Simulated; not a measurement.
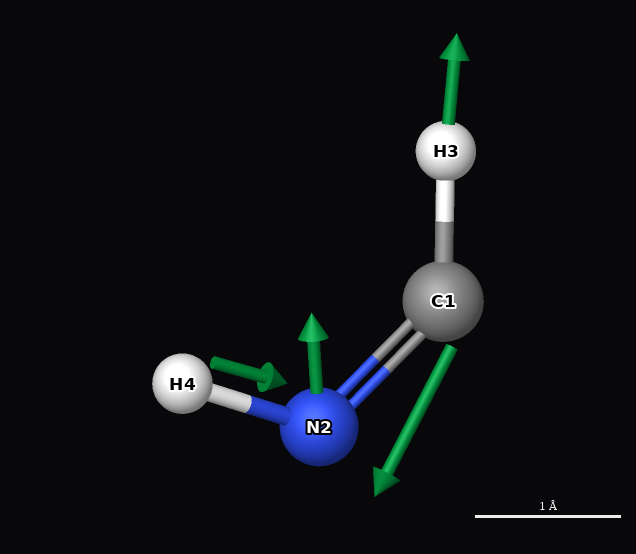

Arrows show the forces on the atoms, 0.3 Å of arrow for 1 eV/Å; forces under a tenth of the largest aren't drawn. Charge 0, doublet. Level of theory: PBE-D4/def2-TZVPP.

Q: On which atom is the force largest, and how large is it?

A: On C1: 3.92 eV/Å.

Q: Which bond do the forces act along most?

A: C1–H3, now 1.045 Å: the forces push its atoms apart, so a first step downhill lengthens it.

List the force components in the frame of the picture (x right, y up, z towards the viewer), in eV/Å.

```csv
atom,Fx,Fy,Fz
C1,−1.79,−3.47,0.31
N2,−0.12,1.85,0.46
H3,0.20,2.11,0.18
H4,1.72,−0.49,−0.95
```

Timing: the PBE-D4/def2-TZVPP run behind this (4 atoms in its input) needed 0.7 s (wall time) on 2 threads (processor not recorded). The program was a development build.
